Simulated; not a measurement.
HfSiH4F4: several calculations on one system

Part 1: Relaxation

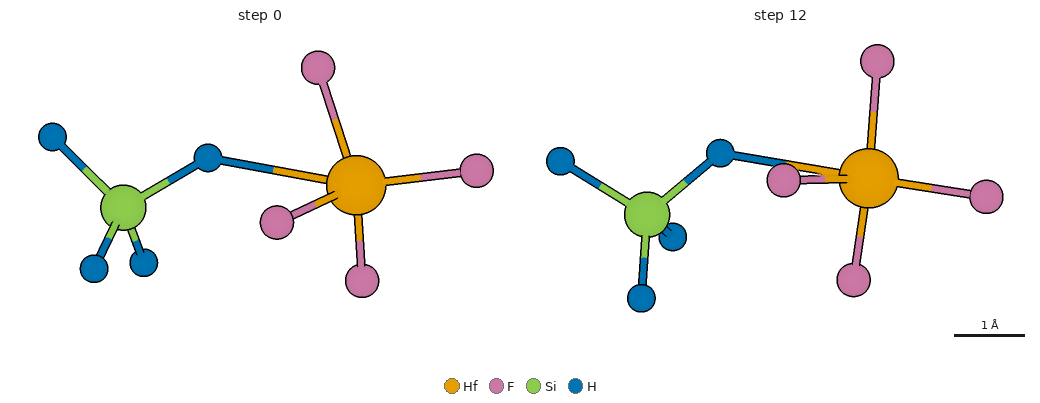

The structure of HfSiH4F4 before (left) and after (right) a relaxation, at one scale.

The picture is a ball-and-stick view, seen at a tilt.

The run was meant to prepare an end point of a later path (reaction) calculation, from a guessed geometry; whether the relaxed structure still is that end point isn't judged here.

These are results of RKS BHLYP/def2-SVP, not measurements. Settings: no spin polarisation; force threshold 0.03 eV/Å; at most 50 steps.

Describe what moved and what it gained.

An F atom moves most after the best rigid fit: 0.64 Å. By element the largest moves are F 0.64 Å, H 0.63 Å, Hf 0.16 Å, Si 0.12 Å. Some distances before and after: H–Hf 2.557 → 2.439 Å, F–Hf 1.946 → 1.908 Å, H–Si 1.477 → 1.493 Å, F–Hf 1.904 → 1.915 Å. Among the angles between lasting bonds that change: F–Hf–H 54.7° → 73.9°, F–Hf–H 162.2° → 177.9°, F–Hf–H 85.6° → 77.1°. Over 11 accepted moves (12 points after the start) the energy falls by 0.169 eV. The largest force component goes from 1.1 to 0.017 eV/Å. The line search rejected the trial step at point 7 of the run, counted from 0. The forces were under the threshold at step 5 (counted from 0), but the run went on from there.

Part 2: Relaxation

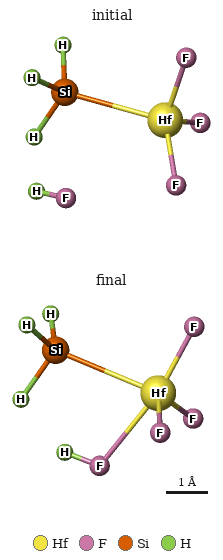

The structure of HfSiH₄F₄ before (top) and after (bottom) a relaxation, at one scale.

The picture is a ball-and-stick view, seen at a tilt.

The run was meant to prepare an end point of a later path (reaction) calculation, from a guessed geometry; whether the relaxed structure still is that end point isn't judged here.

These are results of RKS BHLYP/def2-SVP, not measurements.

The input:
```yaml
crystal:
  periodic: [false, false, false]
  atoms:
    - { symbol: Hf, position_ang: [-0.437558, -0.050159, -0.576926] }
    - { symbol: F, position_ang: [-0.237343, 0.286183, 2.578285] }
    - { symbol: F, position_ang: [1.243597, 0.227893, 0.272637] }
    - { symbol: F, position_ang: [-0.840077, 1.331613, -1.814235] }
    - { symbol: F, position_ang: [-0.538293, -1.762457, -1.389395] }
    - { symbol: Si, position_ang: [-2.632315, -0.01068, 0.901332] }
    - { symbol: H, position_ang: [-3.843537, -0.431866, 0.147717] }
    - { symbol: H, position_ang: [-2.557084, -0.913063, 2.093339] }
    - { symbol: H, position_ang: [-2.895659, 1.351389, 1.442943] }
    - { symbol: H, position_ang: [-0.991832, -0.028854, 2.997904] }
basis:
  gaussian: { orbitals: def2-SVP }
hamiltonian:
  xc: { name: BHLYP }
relax:
  f_tol: 0.03
  max_steps: 50
```

Launched with:
```bash
dft run input.yaml --threads 4 --pin off --max-ram 5120MiB --backend cpu --events-out ev --progress --plain --runs-dir out
```

### Summarise the run.

The atom that moves furthest after the best rigid fit is F2 (1.39 Å). By element the largest moves are F 1.39 Å, H 1.04 Å, Si 0.40 Å, Hf 0.29 Å. Among the contacts that change: Hf1–F2 3.179 → 2.362 Å, Hf1–H10 3.618 → 2.819 Å, Hf1–Si6 2.646 → 2.785 Å, Si6–H8 1.497 → 1.519 Å. New bonds form, among them: Hf1–F2 (3.18 → 2.36 Å). Bond angles that change, for instance: F3–Hf1–F5 111.7° → 122.6°, F5–Hf1–Si6 102.0° → 112.0°, Hf1–Si6–H8 113.2° → 104.6°. Over 19 accepted moves (21 points after the start) the energy falls by 52.7 kJ/mol. The largest force component goes from 0.98 to 0.018 eV/Å. The line search rejected the trial steps at points 1, 17 of the run, counted from 0.

Part 3: Path

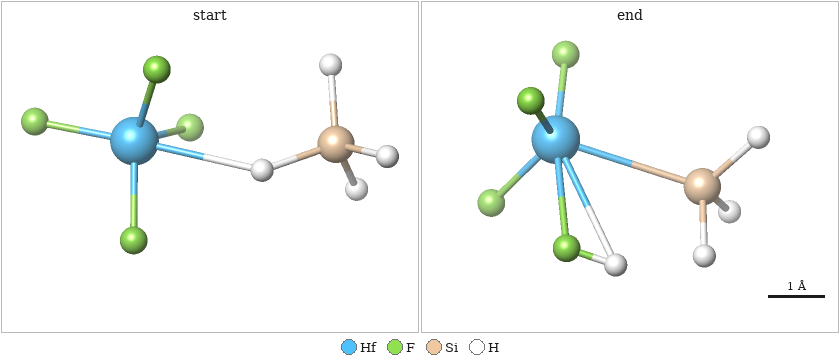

The two relaxed end points of a path for HfSiH$_{4}$F$_{4}$. A ball-and-stick model, seen at a tilt.

Method: RKS BHLYP/def2-SVP.

Run with 7 movable images; climbing image; force threshold 0.05 eV/Å; iteration limit 60.

Start:
```xyz
10

Hf    0.2982   -0.0640    0.0859
F     0.8923    0.3103    1.8600
F     1.8593    0.0782   -0.9879
F    -0.9047    1.2462   -0.6242
F    -0.3067   -1.8577   -0.1608
Si   -3.1451    0.0667    1.2842
H    -3.4960   -0.3863   -0.0750
H    -3.8434   -0.7345    2.3091
H    -3.3981    1.5086    1.4620
H    -1.6860   -0.1675    1.5004
```

End:
```xyz
10

Hf   -0.3035   -0.0197   -0.2663
F    -0.1833   -0.8111    1.9556
F     1.0139    1.1744    0.4250
F    -0.7243    0.6899   -1.9751
F     0.0563   -1.8631   -0.6010
Si   -2.7933    0.3592    0.9236
H    -3.9276   -0.4174    0.3637
H    -2.6287   -0.1805    2.3336
H    -3.2254    1.7657    1.1187
H    -1.0141   -0.6975    2.3758
```

Q: What barrier does the band find between them, and by what path?

A: Forward barrier 239.5 kJ/mol, backward barrier 43.6 kJ/mol, with image 5 at the top; the reaction energy is +195.9 kJ/mol. Breaking: Si6–H10 (1.49 → 1.97 at the top → 2.53 Å). Forming: Hf1–Si6 (3.65 → 2.94 at the top → 2.79 Å). The band converged in 25 iterations. The largest component of the band force went from 11 to 0.03 eV/Å. The climbing image converged on the top of the path. Its vibrational analysis gives one imaginary mode (757i cm⁻¹), as a transition state must have.

Energies of the converged images:

```json
{"image": "0", "path (Å)": "0.00", "E (kJ/mol)": "0.0"}
{"image": "1", "path (Å)": "0.92", "E (kJ/mol)": "0.2"}
{"image": "2", "path (Å)": "1.84", "E (kJ/mol)": "7.4"}
{"image": "3", "path (Å)": "2.75", "E (kJ/mol)": "20.5"}
{"image": "4", "path (Å)": "3.67", "E (kJ/mol)": "60.8"}
{"image": "5", "path (Å)": "4.59", "E (kJ/mol)": "239.5"}
{"image": "6", "path (Å)": "5.07", "E (kJ/mol)": "222.2"}
{"image": "7", "path (Å)": "5.55", "E (kJ/mol)": "202.9"}
{"image": "8", "path (Å)": "6.03", "E (kJ/mol)": "195.9"}
```

The geometry at the top of the path:

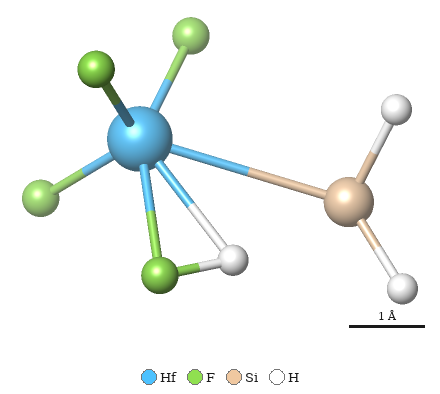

The run took 8.3 min on 4 threads of Arm Neoverse V1 (shared host), peak memory 0.35 GiB.
